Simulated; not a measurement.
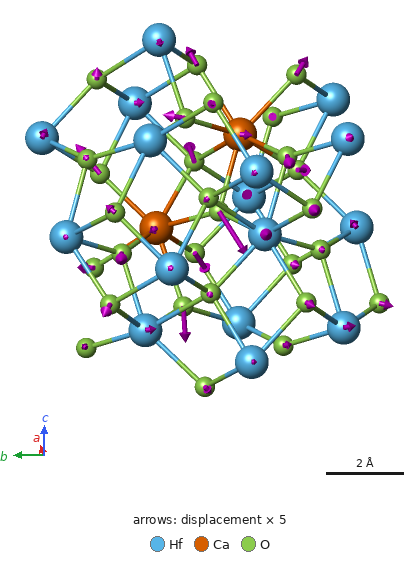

This is a relaxation of a defect cell of composition Hf30Ca2O64. The starting structure is drawn; purple arrows show the displacements, 5 times their true length.

A ball-and-stick model of the atoms within 5.0 Å of the atom that moves most (axes of the cell of the calculation (origin shifted)), seen from a free direction.

Theory: DFT, PBEsol, PAW, plane waves. Settings: plane-wave cutoff 420 eV; k-point mesh 1 × 1 × 1; mesh shifted by (0.25, 0.25, 0.25); no spin polarisation; atoms relaxed in a fixed cell; force threshold 0.03 eV/Å; at most 80 steps.

> Which element moves most?

Oxygen: up to 0.28 Å, against 0.10 Å for hafnium.

> What did the optimiser do to the structure, and how much energy did it gain?

The largest move is that of an O atom, 0.28 Å roughly along [−1 −1 −2]. Largest moves by element: O 0.28 Å, Hf 0.10 Å, Ca 0.07 Å. The lattice vectors keep their values. Among the contacts that change: Ca–O 2.120 → 2.320 Å, Ca–O 2.051 → 2.242 Å, Ca–O 2.171 → 2.346 Å, Ca–O 2.228 → 2.397 Å. Bond angles that change, for instance: Hf–O–Hf 132.7° → 145.4°, Hf–O–Hf 147.3° → 155.3°, Hf–O–Hf 107.1° → 114.8°. After 6 accepted moves (7 points after the start) the energy has fallen by 3.610 eV per cell of the calculation. The largest force component goes from 3 to 0.016 eV/Å. 1 step only repeated the SCF at the same geometry. The run took 21 s on 1 × NVIDIA H100 80GB HBM3 with 4 threads of AMD EPYC 7R13 Processor, peak memory 1.6 GiB.
